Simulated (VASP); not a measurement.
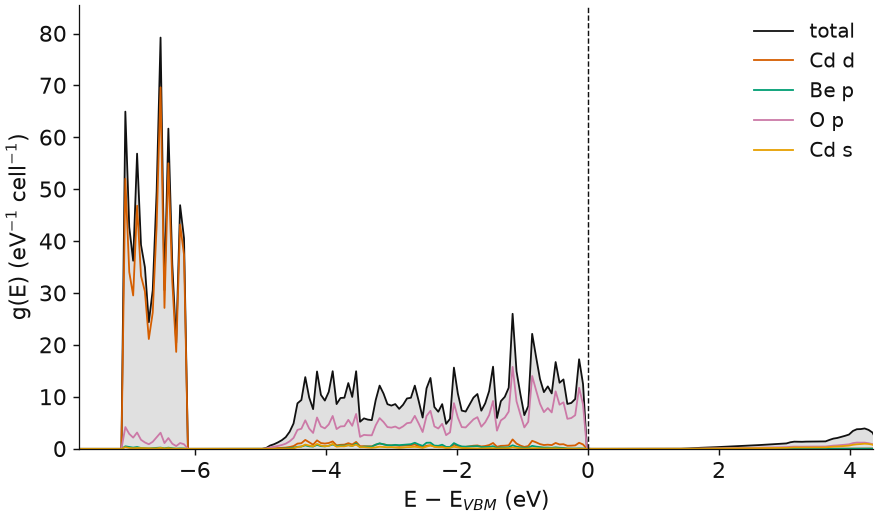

Density of states of BeCdO$_{2}$, space group P4_12_12, 16 atoms in the cell (a = 5.218 Å, c = 6.521 Å (tetragonal axes)). Level of theory: PBE, VASP PAW PBE potentials, release 64 (Be, Cd, O), no spin polarisation, no spin-orbit coupling, 6×6×4 k mesh in the self-consistent step, 520 eV cutoff; code VASP 6.6.1. Energies are counted from the top of the valence band. The partial curves are projected inside the PAW spheres; the rest of the total lies in parts that aren't drawn and between the spheres.

There is a gap; over the k points computed it is 1.35 eV. By projected weight, the top eV of the valence band is O p (85 %). The tallest peak in the window is at −6.5 eV; by projected weight it is Cd d almost alone (inside the spheres).

The density of states was taken on a 9×9×6 mesh with the tetrahedron method. LDA, GGA and most meta-GGA functionals understate gaps. The cell was built by a generator and needn't be a form met in nature.

The VASP run behind this (16 atoms in its input) needed 3.2 min on 4 MPI ranks of Intel Xeon Platinum 8488C (Sapphire Rapids). Launch command: `mpirun -np 4 vasp_std > vasp.out`. The host was shared with other jobs, which can slow a run.
